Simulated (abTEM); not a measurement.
# High-resolution microscope picture of ScAg along [001]

ScAg, cubic, space group Pm3̄m (No. 221), with a = 3.438 Å. Simulated picture (abTEM, multislice) for a parallel beam of 200 keV electrons through 14 Å of crystal, with a spherical aberration of −15 µm and a 35 mrad aperture. Underfocus counts as positive. On the right, the intensity at the marked columns in five pictures at separate settings of the focus.

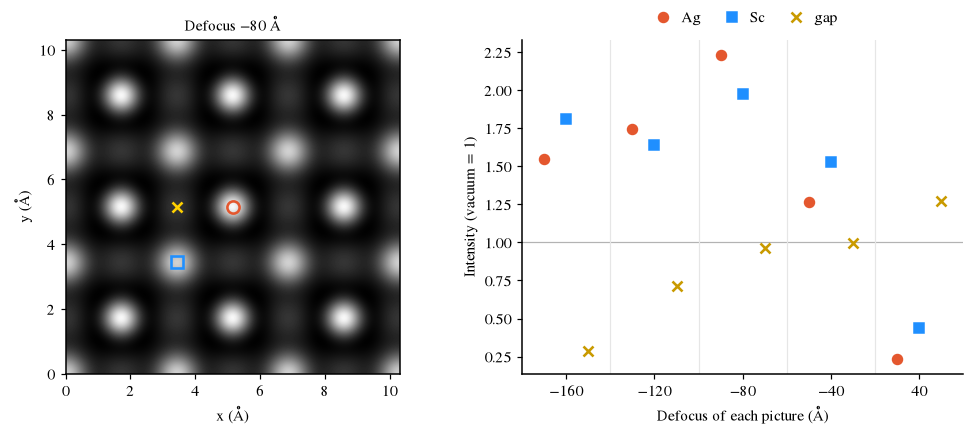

The Ag column is dark at a defocus of 40 Å (0.24 of the vacuum level) and bright at −80 Å (2.23). Whether atoms look dark or bright is a matter of focus, which is why such pictures are read beside a simulation. In the picture shown, the darkest of these places is the gap between the columns (0.96) and the brightest the Ag column (2.23). The structure is taken as given: this run doesn't tell whether it is the form that the compound takes at room conditions.

Run time: 15 s on 1 thread of Intel Xeon at 2.80GHz (Skylake/Cascade Lake), shared host (abTEM, HRTEM image, ScAg).
